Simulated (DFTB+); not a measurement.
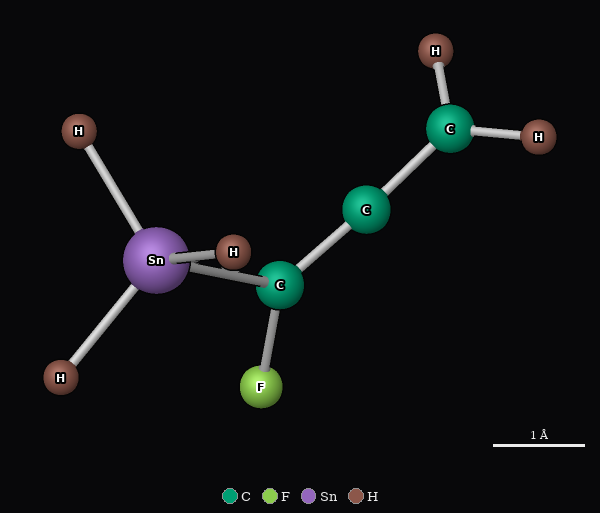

Fig. 1: The starting structure (ball-and-stick view, seen at a tilt). Sticks mark near contacts.

## C3H5FSn: geometry relaxation

- system: C3H5FSn, SMILES C=C=[C](F)[SnH3]
- method: GFN2-xTB, R-SCC, dispersion built in (DFTB+ 25.1)

The geometry comes from this level: GFN2-xTB.

The input (dftb_in.hsd)
```
# GFN2-XTB geometry optimisation
Geometry = GenFormat {
  10 C
  C F Sn H
     1  1     -1.065800      1.593450     -1.281260
     2  1     -0.714750      0.412360     -0.881650
     3  1     -0.297340     -0.716550     -0.405550
     4  2     -0.682390     -1.898680     -0.953370
     5  3      1.038930     -0.874170      1.283660
     6  4     -1.947520      2.083060     -0.899710
     7  4     -0.502640      2.124480     -2.032190
     8  4      1.363260     -2.478040      1.564680
     9  4      0.352860     -0.186110      2.633560
    10  4      2.455410     -0.059800      0.971830
}
Driver = ConjugateGradient {
  MovedAtoms = 1:-1
  MaxForceComponent = 0.001
  MaxSteps = 100
  AppendGeometries = Yes
}
Hamiltonian = xTB {
  Method = "GFN2-xTB"
}
Analysis {
  PrintForces = Yes
}
Options {
  WriteResultsTag = Yes
}
ParserOptions {
  ParserVersion = 14
}
```

Hardware: 1 thread of Intel Xeon @ 2.50GHz (Skylake/Cascade Lake), 32 GiB of memory available, shared host.

Launch command:
```bash
dftb+ > output.log
```

Log
```
|  DFTB+ development version (commit: a23bfb2)

Reading input file 'dftb_in.hsd'
Parser version: 14

--------------------------------------------------------------------------------
WARNING!
-> This driver is deprecated and will be removed in future versions.
Please use the GeometryOptimisation driver instead.
Path: dftbplusinput/Driver/ConjugateGradient
Line: 16-21 (File: dftb_in.hsd)

Processed input in HSD format written to 'dftb_pin.hsd'

Starting initialization...
--------------------------------------------------------------------------------
OpenMP threads:              1
Chosen random seed:          473792997
Current stacksize:           unlimited
Mode:                        Conjugate gradient relaxation
Self consistent charges:     Yes
SCC-tolerance:                 0.100000E-04
Max. scc iterations:                    100
Shell resolved Hubbard:      Yes
Spin polarisation:           No
Nr. of up electrons:            14.000000
Nr. of down electrons:          14.000000
Periodic boundaries:         No
Electronic solver:           Relatively robust
Mixer:                       Broyden mixer
Mixing parameter:                  0.200000
Nr. of chrg. vec. in memory:            100
Max. SCC-cycles:                        100
Nr. of moved atoms:                      10
Max. nr. of geometry steps:             100
Force tolerance:               0.100000E-02
tblite library version:      0.3.0
-> parametrization:          GFN2-xTB
-> repulsion:                Yes
-> dispersion:               Yes
-> halogen bonding:          No
-> electrostatics:           Yes
   -> isotropic:             Yes
   -> anisotropic:           Yes
   -> third-order:           Yes
Electronic temperature:              0.950045E-03 H      0.258520E-01 eV
Initial charges:             Set automatically (system chrg:   0.000E+00)
Included shells:             C:  s, p
                             F:  s, p
                            Sn:  s, p, d
                             H:  s
Extra options:
                             Mulliken analysis
Force type                   original

--------------------------------------------------------------------------------

***  Geometry step: 0

 iSCC Total electronic   Diff electronic      SCC error
    1   -0.15828461E+02    0.00000000E+00    0.13855035E+01
    2   -0.15863080E+02   -0.15828461E+02    0.79277910E+00
    3   -0.15867054E+02   -0.34618306E-01    0.22704653E+00
    4   -0.15864546E+02   -0.39749710E-02    0.77621357E-01
    5   -0.15864597E+02    0.25086477E-02    0.33345375E-01
    6   -0.15864879E+02   -0.51237271E-04    0.11242443E-01
    7   -0.15864912E+02   -0.28156784E-03    0.72657041E-02
    8   -0.15864945E+02   -0.33721252E-04    0.54541271E-02
    9   -0.15865000E+02   -0.32384970E-04    0.52544132E-03
   10   -0.15865000E+02   -0.55580328E-04    0.45654118E-03
   11   -0.15865000E+02    0.38990472E-06    0.30483203E-03
   12   -0.15865000E+02   -0.19777228E-06    0.18880865E-03
   13   -0.15864999E+02    0.41290450E-06    0.58801407E-04
   14   -0.15864999E+02    0.23117112E-06    0.58529609E-05

Total Energy:                      -15.6847754926 H         -426.8045 eV
Extrapolated to 0K:                -15.6847754926 H         -426.8045 eV
Total Mermin free energy:          -15.6847754926 H         -426.8045 eV
Force related energy:              -15.6847754926 H         -426.8045 eV

Maximal force component:             0.477489E-03
Averaged force norm:                 0.296580E-03

Geometry converged

--------------------------------------------------------------------------------
--------------------------------------------------------------------------------
SCC                                    +       0.01 ( 76.5%)       0.01 ( 82.4%)
--------------------------------------------------------------------------------
Missing                                +       0.00 ( 23.5%)       0.00 ( 17.6%)
Total                                  =       0.02 (100.0%)       0.02 (100.0%)
--------------------------------------------------------------------------------
```

File detailed.out
```
Fermi distribution function

Geometry optimization step: 0

********************************************************************************
 iSCC Total electronic   Diff electronic      SCC error
   14   -0.15864999E+02    0.23117112E-06    0.58529609E-05
********************************************************************************

Coordinates of moved atoms (au):
    1     -2.01406996      3.01118388     -2.42123032
    2     -1.35068165      0.77924741     -1.66607692
    3     -0.56189113     -1.35408316     -0.76637837
    4     -1.28953012     -3.58798494     -1.80160807
    5      1.96329302     -1.65194177      2.42576566
    6     -3.68027916      3.93641262     -1.70020537
    7     -0.94985187      4.01468507     -3.84028226
    8      2.57618785     -4.68281659      2.95681646
    9      0.66680871     -0.35169690      4.97670677
   10      4.64005209     -0.11300561      1.83649241

 Total charge:    -0.00000000

 Atomic gross charges (e)
 Atom           Charge
    1      -0.08289999
    2      -0.02843847
    3       0.10062681
    4      -0.21805352
    5       0.03926360
    6       0.06768389
    7       0.06773701
    8       0.02910204
    9       0.01306803
   10       0.01191060

Nr. of electrons (up):     28.00000000
Atom populations (up)
 Atom       Population
    1       4.08289999
    2       4.02843847
    3       3.89937319
    4       7.21805352
    5       3.96073640
    6       0.93231611
    7       0.93226299
    8       0.97089796
    9       0.98693197
   10       0.98808940

l-shell populations (up)
 Atom Sh.   l       Population
    1   1   0       1.07068269
    1   2   1       3.01221731
    2   1   0       1.12426036
    2   2   1       2.90417811
    3   1   0       1.07714777
    3   2   1       2.82222542
    4   1   0       1.80766423
    4   2   1       5.41038929
    5   1   0       1.84012820
    5   2   1       2.01965187
    5   3   2       0.10095632
    6   1   0       0.93231611
    7   1   0       0.93226299
    8   1   0       0.97089796
    9   1   0       0.98693197
   10   1   0       0.98808940

Orbital populations (up)
 Atom Sh.   l   m       Population  Label
    1   1   0   0       1.07068269  s
    1   2   1  -1       0.97398229  p_y
    1   2   1   0       1.02200232  p_z
    1   2   1   1       1.01623270  p_x
    2   1   0   0       1.12426036  s
    2   2   1  -1       0.95194848  p_y
    2   2   1   0       0.97357786  p_z
    2   2   1   1       0.97865177  p_x
    3   1   0   0       1.07714777  s
    3   2   1  -1       0.78332901  p_y
    3   2   1   0       0.99630994  p_z
    3   2   1   1       1.04258647  p_x
    4   1   0   0       1.80766423  s
    4   2   1  -1       1.62045567  p_y
    4   2   1   0       1.88037678  p_z
    4   2   1   1       1.90955684  p_x
    5   1   0   0       1.84012820  s
    5   2   1  -1       0.70159397  p_y
    5   2   1   0       0.64918063  p_z
    5   2   1   1       0.66887728  p_x
    5   3   2  -2       0.03382944  d_xy
    5   3   2  -1       0.00443281  d_yz
    5   3   2   0       0.01231198  d_z2
    5   3   2   1       0.02925370  d_xz
    5   3   2   2       0.02112838  d_x2-y2
    6   1   0   0       0.93231611  s
    7   1   0   0       0.93226299  s
    8   1   0   0       0.97089796  s
    9   1   0   0       0.98693197  s
   10   1   0   0       0.98808940  s

Fermi level:                        -0.3194550872 H           -8.6928 eV
Band energy:                       -15.2503328980 H         -414.9827 eV
TS:                                  0.0000000000 H            0.0000 eV
Band free energy (E-TS):           -15.2503328980 H         -414.9827 eV
Extrapolated E(0K):                -15.2503328980 H         -414.9827 eV
Input / Output electrons (q):     28.0000000000     28.0000000000

Energy H0:                         -15.8823241060 H         -432.1800 eV
Energy SCC:                          0.0173247580 H            0.4714 eV
Total Electronic energy:           -15.8649993480 H         -431.7086 eV
Repulsive energy:                    0.1858098816 H            5.0561 eV
Total energy:                      -15.6847754926 H         -426.8045 eV
Extrapolated to 0:                 -15.6847754926 H         -426.8045 eV
Total Mermin free energy:          -15.6847754926 H         -426.8045 eV
Force related energy:              -15.6847754926 H         -426.8045 eV

Non-constrained calculation

SCC converged

Full geometry written in geo_end.{xyz|gen}

Total Forces
    1      0.000084543852      0.000033190274     -0.000087150900
    2      0.000012423117      0.000044251820      0.000021554235
    3     -0.000103692948     -0.000477488968     -0.000208395992
    4      0.000008234578      0.000378735674      0.000221657989
    5      0.000262293605      0.000440442070     -0.000053622003
    6      0.000052003052     -0.000138455693     -0.000027262047
    7     -0.000091883293      0.000071220817      0.000092210314
    8     -0.000093626840     -0.000128458914      0.000074685399
    9     -0.000108031183     -0.000167212414      0.000009240164
   10     -0.000022263939     -0.000056224668     -0.000042917160

Maximal derivative component:        0.477489E-03 au
Max force for moved atoms::          0.477489E-03 au

Dipole moment:    0.11031964    0.83818809    0.18652859 au
Dipole moment:    0.28040457    2.13046178    0.47410841 Debye

Geometry converged
```

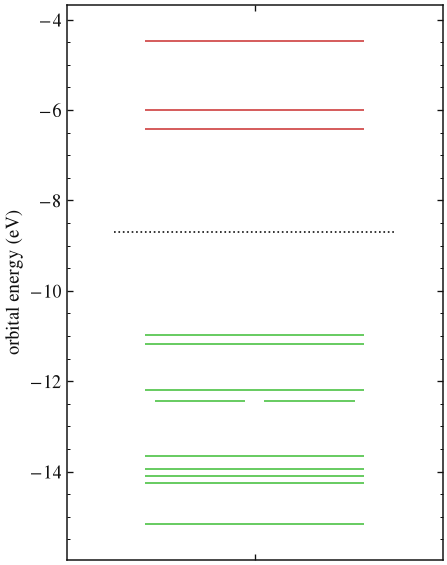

Fig. 2: Orbital energies near the frontier; the dotted line parts filled from empty levels, and levels within 0.02 eV of each other stand side by side. Highest filled −10.97 eV, lowest empty −6.42 eV, 4.55 eV apart.

Results in brief

```json
{"quantity": "outcome", "value": "converged"}
{"quantity": "Mermin free energy", "value": "−15.684775 hartree"}
{"quantity": "basis functions", "value": "30"}
{"quantity": "largest force", "value": "0.027 eV/Å"}
{"quantity": "HOMO", "value": "−10.97 eV"}
{"quantity": "LUMO", "value": "−6.42 eV"}
{"quantity": "dipole moment", "value": "2.20 D"}
{"quantity": "peak memory", "value": "0.073 GiB"}
```

Remarks

Settings noted for this run: optimiser.

Run time: the DFTB+ run behind this (10 atoms in its input) needed 0.06 s on one thread of Intel Xeon Platinum 8259CL (Skylake/Cascade Lake). The machine was shared with other jobs, which can slow a run.
